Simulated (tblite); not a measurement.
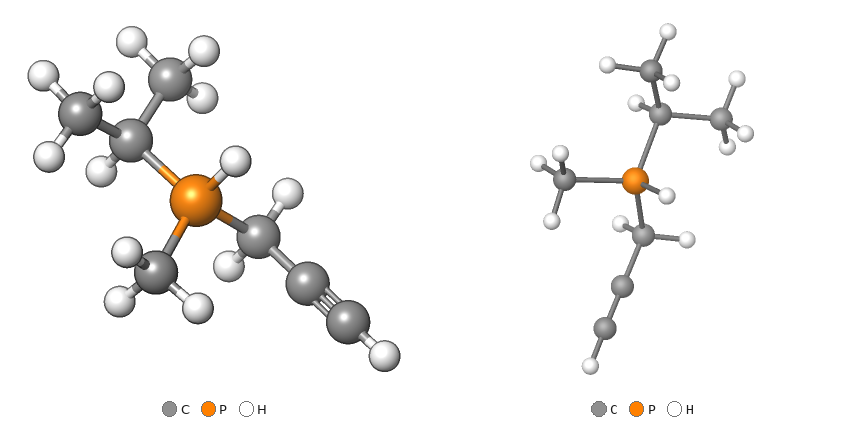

The same structure drawn twice, from different directions.

The species has charge +1 and is a spin singlet. Computed geometry: GFN2-xTB optimisation. A GFN2-xTB frequency run at this geometry shows a minimum.

Question: Give the formula.

Answer: C7H14P(+), 22 atoms: 7 carbon, 14 hydrogen and 1 phosphorus.

Question: Does it have rings?

Answer: It has no ring.
